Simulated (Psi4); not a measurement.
**Run report: SiNHF3, single-point calculation**

System: SiNHF3, multiplicity 2, SMILES [NH][Si](F)(F)F.
Method: CAM-B3LYP/def2-TZVP, UKS (Psi4 1.11).

The geometry comes from this level: PBE0-D4/def2-TZVP.

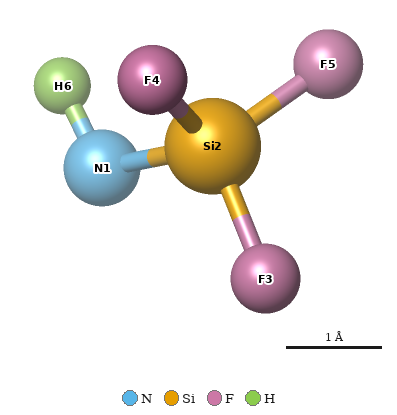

Figure 1. The structure (ball-and-stick view, seen at a tilt; atoms are numbered from 1 in the order of the input). Bond lengths as drawn: F–Si 1.57 Å, H–N 1.02 Å and N–Si 1.72 Å.

**Input file (f3hnsi.in)**
```
memory 1.6 GB

molecule {
  0 2
  N     -0.974500     0.604600     0.713900
  Si     0.193600    -0.089600    -0.346100
  F     -0.087100     0.387600    -1.812600
  F      0.123100    -1.661400    -0.330200
  F      1.652300     0.359600     0.035600
  H     -0.865300     0.335400     1.693200
  symmetry c1
}

set basis def2-TZVP
set reference uks
set puream true
set scf_type df
set dft_radial_points 99
set dft_spherical_points 590
set df_basis_scf cc-pvtz-jkfit
set maxiter 100

E, wfn = energy('cam-b3lyp', return_wfn=True)
```

Machine: 1 thread of AMD EPYC (Zen 3), 24 GiB of memory available, shared host.

Command:
```bash
psi4 -n 1 f3hnsi.in f3hnsi.out
```

**The program's output**
```
Psi4 1.11 release

   => Loading Basis Set <=

    Name: DEF2-TZVP
    Role: ORBITAL
    Keyword: BASIS

         ---------------------------------------------------------
                                   SCF
                              UKS Reference
                        1 Threads,   1525 MiB Core
         ---------------------------------------------------------

  ==> Geometry <==

    Molecular point group: c1
    Full point group: C1

    Geometry (in Angstrom), charge = 0, multiplicity = 2:

       Center              X                  Y                   Z               Mass
    ------------   -----------------  -----------------  -----------------  -----------------
         N           -1.204271684820     0.715326682016     1.094094555198    14.003074004430
         SI          -0.036171684820     0.021126682016     0.034094555198    27.976926534650
         F           -0.316871684820     0.498326682016    -1.432405444802    18.998403162730
         F           -0.106671684820    -1.550673317984     0.049994555198    18.998403162730
         F            1.422528315180     0.470326682016     0.415794555198    18.998403162730
         H           -1.095071684820     0.446126682016     2.073394555198     1.007825032230

  Running in c1 symmetry.

  Rotational constants: A =      0.13652  B =      0.13458  C =      0.13342 [cm^-1]
  Rotational constants: A =   4092.89483  B =   4034.59420  C =   3999.83399 [MHz]
  Nuclear repulsion =  256.064953319374581

  Charge       = 0
  Multiplicity = 2
  Electrons    = 49
  Nalpha       = 25
  Nbeta        = 24

  ==> Algorithm <==

  SCF Algorithm Type is DF.
  DIIS enabled.
  MOM disabled.
  Fractional occupation disabled.
  Guess Type is SAD.
  Energy threshold   = 1.00e-06
  Density threshold  = 1.00e-06
  Integral threshold = 1.00e-12

  ==> Primary Basis <==

  Basis Set: DEF2-TZVP
    Blend: DEF2-TZVP
    Number of shells: 61
    Number of basis functions: 167
    Number of Cartesian functions: 192
    Spherical Harmonics?: true
    Max angular momentum: 3

  ==> DFT Potential <==

   => LibXC <=

    Version 7.1.2

   => Composite Functional: CAM-B3LYP <=

    CAM-B3LYP Hyb-GGA Exchange-Correlation Functional

    Deriv               =              1
    GGA                 =           TRUE
    Meta                =          FALSE

    Exchange Hybrid     =           TRUE
    MP2 Hybrid          =          FALSE

   => Exchange Functionals <=

    0.3500         Becke 88 [omega = 0.3300]
    0.4600   Short-range recipe for B88 functional - erf [omega = 0.3300]

   => Exact (HF) Exchange <=

    0.4600            HF,LR [omega = 0.3300]
    0.1900               HF

   => Correlation Functionals <=

    0.1900   Vosko, Wilk & Nusair (VWN5)
    0.8100   Lee, Yang & Parr

   => LibXC Density Thresholds  <==

    XC_HYB_GGA_XC_CAM_B3LYP:  1.00E-14

   => Molecular Quadrature <=

    Radial Scheme          =       TREUTLER
    Pruning Scheme         =           NONE
    Nuclear Scheme         =       TREUTLER

    Blocking Scheme        =         OCTREE
    BS radius alpha        =              1
    Pruning alpha          =              1
    Radial Points          =             99
    Spherical Points       =            590
    Total Points           =         336687
    Total Blocks           =           2469
    Max Points             =            256
    Max Functions          =            161
    Weights Tolerance      =       1.00E-15

   => Loading Basis Set <=

    Name: CC-PVTZ-JKFIT
    Role: JKFIT
    Keyword: DF_BASIS_SCF

  ==> Integral Setup <==

  DFHelper Memory: AOs need 0.289 GiB; user supplied 0.289 GiB.
  SCF_SUBTYPE=INCORE selected. In-core MEM_DF algorithm will be used.
  Using in-core AOs.

  ==> MemDFJK: Density-Fitted J/K Matrices <==

    J tasked:                   Yes
    K tasked:                   Yes
    wK tasked:                  Yes
    Omega:                3.300E-01
    Memory [MiB]:               295
    Algorithm:                 Core
    Schwarz Cutoff:           1E-12
    Mask sparsity (%):       3.4350
    Fitting Condition:        1E-10

   => Auxiliary Basis Set <=

  Basis Set: CC-PVTZ-JKFIT
    Blend: CC-PVTZ-JKFIT
    Number of shells: 147
    Number of basis functions: 467
    Number of Cartesian functions: 564
    Spherical Harmonics?: true
    Max angular momentum: 4

  Cached 50.0% of DFT collocation blocks in 0.549 [GiB].

  Minimum eigenvalue in the overlap matrix is 2.7073558058E-03.
  Reciprocal condition number of the overlap matrix is 4.9434563887E-04.
    Using symmetric orthogonalization.

  ==> Pre-Iterations <==

  SCF Guess: Superposition of Atomic Densities via on-the-fly atomic UHF (no occupation information).

   -------------------------
    Irrep   Nso     Nmo
   -------------------------
     A        167     167
   -------------------------
    Total     167     167
   -------------------------

  ==> Iterations <==

                           Total Energy        Delta E     RMS |[F,P]|

   @DF-UKS iter SAD:  -643.76593481000509   -6.43766e+02   0.00000e+00
   @DF-UKS iter   1:  -644.45275287015261   -6.86818e-01   4.57060e-03 DIIS/ADIIS
   @DF-UKS iter   2:  -644.42877605025831    2.39768e-02   5.03447e-03 DIIS/ADIIS
   @DF-UKS iter   3:  -644.63527337538869   -2.06497e-01   4.12289e-04 DIIS/ADIIS
   @DF-UKS iter   4:  -644.63642851343661   -1.15514e-03   1.43046e-04 DIIS/ADIIS
   @DF-UKS iter   5:  -644.63665886134493   -2.30348e-04   4.98330e-05 DIIS
   @DF-UKS iter   6:  -644.63669205711278   -3.31958e-05   7.22587e-06 DIIS
   @DF-UKS iter   7:  -644.63669422955161   -2.17244e-06   2.23480e-06 DIIS
   @DF-UKS iter   8:  -644.63669440463866   -1.75087e-07   8.13955e-07 DIIS
  Energy and wave function converged.

  ==> Post-Iterations <==

   Electrons on quadrature grid:
      Nalpha   =   24.9999991910 ; deviation = -8.090e-07
      Nbeta    =   23.9999992525 ; deviation = -7.475e-07
      Ntotal   =   48.9999984436 ; deviation = -1.556e-06

   @Spin Contamination Metric:   2.896734751E-03
   @S^2 Expected:                7.500000000E-01
   @S^2 Observed:                7.528967348E-01
   @S   Expected:                5.000000000E-01
   @S   Observed:                5.000000000E-01

    Orbital Energies [Eh]
    ---------------------

    Alpha Occupied:

       1A    -66.299901     2A    -24.785036     3A    -24.784979
       4A    -24.779773     5A    -14.452189     6A     -5.453026
       7A     -3.813296     8A     -3.812988     9A     -3.810639
      10A     -1.328560    11A     -1.301236    12A     -1.297722
      13A     -0.967197    14A     -0.679672    15A     -0.612050
      16A     -0.611828    17A     -0.596455    18A     -0.558477
      19A     -0.558041    20A     -0.543402    21A     -0.537326
      22A     -0.522775    23A     -0.513928    24A     -0.436677
      25A     -0.417042

    Alpha Virtual:

      26A      0.046293    27A      0.100975    28A      0.116867
      29A      0.123651    30A      0.158404    31A      0.242999
      32A      0.245651    33A      0.262370    34A      0.278124
      35A      0.326619    36A      0.383623    37A      0.386246
      38A      0.402287    39A      0.440275    40A      0.459756
      41A      0.470088    42A      0.505954    43A      0.532582
      44A      0.576597    45A      0.606918    46A      0.607179
      47A      0.652292    48A      0.659745    49A      0.684129
      50A      0.702966    51A      0.786108    52A      0.790299
      53A      0.804515    54A      0.950789    55A      0.963122
      56A      0.970249    57A      0.991105    58A      1.026267
      59A      1.032925    60A      1.036563    61A      1.060642
      62A      1.087044    63A      1.106619    64A      1.182322
      65A      1.190755    66A      1.233085    67A      1.309705
      68A      1.349612    69A      1.396754    70A      1.439191
      71A      1.552221    72A      1.575163    73A      1.583421
      74A      1.638690    75A      1.655024    76A      1.670437
      77A      1.928617    78A      1.979330    79A      1.987308
      80A      2.029640    81A      2.030334    82A      2.055588
      83A      2.144588    84A      2.147565    85A      2.240221
      86A      2.347517    87A      2.439321    88A      2.487096
      89A      2.514279    90A      2.560676    91A      2.567567
      92A      2.577220    93A      2.604025    94A      2.610835
      95A      2.613096    96A      2.688855    97A      2.704112
      98A      2.805717    99A      3.125008   100A      3.309138
     101A      3.311977   102A      3.356581   103A      3.372124
     104A      3.380229   105A      3.402798   106A      3.635295
     107A      3.779436   108A      3.797946   109A      3.949449
     110A      3.975575   111A      4.029608   112A      4.034312
     113A      4.109567   114A      4.178250   115A      4.180224
     116A      4.277630   117A      4.406918   118A      4.611127
     119A      4.699623   120A      4.833111   121A      4.944081
     122A      5.028181   123A      5.483272   124A      6.301349
     125A      6.310530   126A      6.441184   127A      6.859221
     128A      6.884844   129A      6.885926   130A      6.896623
     131A      6.898310   132A      6.899021   133A      6.900196
     134A      6.902317   135A      6.911013   136A      6.933484
     137A      6.937197   138A      6.941979   139A      6.960365
     140A      6.965963   141A      6.968815   142A      7.001550
     143A      7.007579   144A      7.009063   145A      7.175531
     146A      7.315801   147A      7.327514   148A      8.292408
     149A      8.320630   150A      8.321992   151A      8.394046
     152A      8.398482   153A      8.436668   154A      8.641343
     155A      8.652553   156A      8.653964   157A      8.670615
     158A      8.706749   159A      8.714232   160A      8.718860
     161A      8.904086   162A      8.907924   163A     11.866715
     164A     31.534794   165A     56.836141   166A     56.918855
     167A     56.936875

    Beta Occupied:

       1A    -66.300007     2A    -24.784549     3A    -24.784503
       4A    -24.779718     5A    -14.433654     6A     -5.453129
       7A     -3.813183     8A     -3.813101     9A     -3.810894
      10A     -1.327765    11A     -1.300149    12A     -1.297342
      13A     -0.912400    14A     -0.677144    15A     -0.610293
      16A     -0.609388    17A     -0.591531    18A     -0.557009
      19A     -0.556673    20A     -0.537408    21A     -0.532851
      22A     -0.516746    23A     -0.513145    24A     -0.395261

    Beta Virtual:

      25A     -0.123540    26A      0.051439    27A      0.102219
      28A      0.118025    29A      0.139074    30A      0.160810
      31A      0.246005    32A      0.250598    33A      0.265816
      34A      0.280682    35A      0.330451    36A      0.393132
      37A      0.398221    38A      0.431772    39A      0.441934
      40A      0.465258    41A      0.477626    42A      0.510046
      43A      0.540123    44A      0.580887    45A      0.610918
      46A      0.611302    47A      0.653748    48A      0.663302
      49A      0.684190    50A      0.703984    51A      0.787172
      52A      0.790548    53A      0.805045    54A      0.952163
      55A      0.963660    56A      0.971966    57A      1.010920
      58A      1.028312    59A      1.036200    60A      1.038827
      61A      1.068113    62A      1.097459    63A      1.106455
      64A      1.185856    65A      1.209946    66A      1.241192
      67A      1.315985    68A      1.355370    69A      1.409382
      70A      1.441027    71A      1.556357    72A      1.594085
      73A      1.604890    74A      1.645796    75A      1.659141
      76A      1.671657    77A      1.947471    78A      1.986081
      79A      1.987613    80A      2.041879    81A      2.050263
      82A      2.060033    83A      2.153786    84A      2.159652
      85A      2.240694    86A      2.395428    87A      2.446448
      88A      2.493977    89A      2.517257    90A      2.562354
      91A      2.569370    92A      2.580639    93A      2.604553
      94A      2.611968    95A      2.615312    96A      2.689523
      97A      2.704778    98A      2.820503    99A      3.144183
     100A      3.310253   101A      3.313365   102A      3.357488
     103A      3.374248   104A      3.381692   105A      3.406929
     106A      3.637593   107A      3.781162   108A      3.798333
     109A      3.993189   110A      4.000466   111A      4.056468
     112A      4.066414   113A      4.115680   114A      4.204110
     115A      4.218855   116A      4.325713   117A      4.415419
     118A      4.682098   119A      4.775588   120A      4.901289
     121A      4.960742   122A      5.053297   123A      5.500339
     124A      6.302010   125A      6.310539   126A      6.442450
     127A      6.859497   128A      6.885510   129A      6.886367
     130A      6.897328   131A      6.899007   132A      6.899581
     133A      6.900920   134A      6.902719   135A      6.911577
     136A      6.934111   137A      6.937903   138A      6.942353
     139A      6.960937   140A      6.966286   141A      6.969294
     142A      7.002009   143A      7.007865   144A      7.009516
     145A      7.176413   146A      7.316520   147A      7.327647
     148A      8.293135   149A      8.321683   150A      8.323113
     151A      8.395072   152A      8.399700   153A      8.437449
     154A      8.642583   155A      8.652824   156A      8.654884
     157A      8.671578   158A      8.707329   159A      8.714623
     160A      8.719496   161A      8.904966   162A      8.908168
     163A     11.866969   164A     31.555750   165A     56.836474
     166A     56.919334   167A     56.937076

    Final Occupation by Irrep:
              A
    DOCC [    24 ]
    SOCC [     1 ]
    NA   [    25 ]
    NB   [    24 ]

  @DF-UKS Final Energy:  -644.63669440463866

   => Energetics <=

    Nuclear Repulsion Energy =            256.0649533193745810
    One-Electron Energy =               -1404.1459298717793445
    Two-Electron Energy =                 548.2398254742417976
    DFT Exchange-Correlation Energy =     -44.7955433264756877
    Empirical Dispersion Energy =           0.0000000000000000
    VV10 Nonlocal Energy =                  0.0000000000000000
    Total Energy =                       -644.6366944046386607

  UHF NO Occupations:
  HONO-2 :   23  A 1.9997545
  HONO-1 :   24  A 1.9990813
  HONO-0 :   25  A 1.0000000
  LUNO+0 :   26  A 0.0009187
  LUNO+1 :   27  A 0.0002455
  LUNO+2 :   28  A 0.0002292
  LUNO+3 :   29  A 0.0000494

Computation Completed

Properties will be evaluated at   0.000000,   0.000000,   0.000000 [a0]

Properties computed using the SCF density matrix

 Multipole Moments:

 ------------------------------------------------------------------------------------
     Multipole            Electronic (a.u.)      Nuclear  (a.u.)        Total (a.u.)
 ------------------------------------------------------------------------------------

 L = 1.  Multiply by 2.5417464519 to convert [e a0] to [Debye]
 Dipole X            :          1.9125221           -1.9662838           -0.0537617
 Dipole Y            :         -1.0601862            0.9656641           -0.0945221
 Dipole Z            :         -2.1378705            2.8531713            0.7153007
 Magnitude           :                                                    0.7235191

 ------------------------------------------------------------------------------------

	total time  =         29 seconds =       0.48 minutes

    Psi4 run time: 0:00:28.90
```

**Key numbers**

- outcome: converged
- total energy: −644.636694 hartree
- basis functions: 167
- ⟨S²⟩: 0.753
- dipole moment: 1.84 D
- wall time: 30 s
- peak memory: 1.1 GiB
